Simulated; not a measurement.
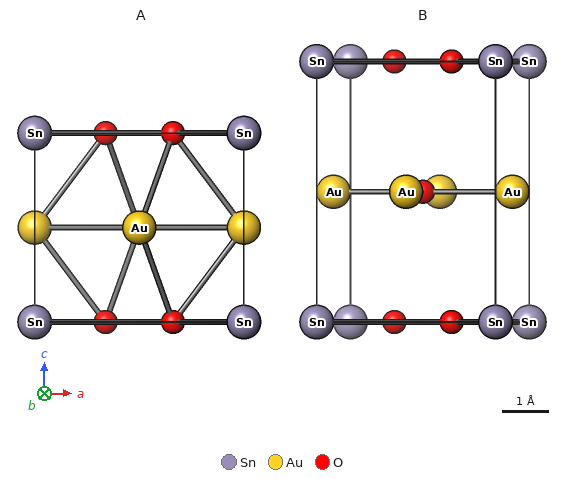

Two geometries of solid SnAu₂O₃ (built on the LaAl2Cu3-65 type type), drawn at one scale. One is the start of a relaxation, the other its converged end. A ball-and-stick model of the cell of the calculation, seen along the b axis.

Computed with DFT, PBEsol, plane waves, PAW. Settings: plane-wave cutoff 420 eV; k-point mesh 6 × 6 × 6; occupations fermi dirac; smearing width 0.03 eV; no spin polarisation; cell and atoms relaxed; force threshold 0.01 eV/Å; at most 120 steps.

**Which geometry has the lower energy?**

Structure B is the relaxed one. The largest moves relative to the cell, 0.22 Å, are those of O atoms. Au and Sn stay in place. Cell: a = b 5.199 → 4.111 Å (−20.9 %), c 4.127 → 5.693 Å (+37.9 %), γ 118.5° → 97.8°. Volume −2.8 %. Some distances before and after: O–Sn 3.028 → 1.877 Å, Au–O 2.581 → 3.168 Å, Au–O 2.600 → 2.056 Å, O–Sn 3.024 → 2.966 Å. The space group stays Cmmm (No. 65). The energy falls by 3.655 eV per cell of the calculation in 27 accepted moves (34 points after the start). The largest force component goes from 1.1 to 0.00078 eV/Å. The pressure goes from −14.79 to 0.00 GPa. The line search rejected the trial steps at points 6, 14 of the run, counted from 0. At 5 points the geometry stayed and the basis and grid were re-selected for the new cell (energy shift of 0.237 eV per cell of the calculation at most each time).

Cost: the PBEsol relaxation behind this (6 atoms in its input) took 3.3 min (wall time) on 2 threads of Arm Neoverse V1, with a peak memory of 0.5 GiB. Command: `dft run input.yaml --threads 2 --pin off --max-ram 2211MiB --backend cpu --events-out ev --progress --plain --runs-dir out`. The host was shared with other jobs. The program was a development build.
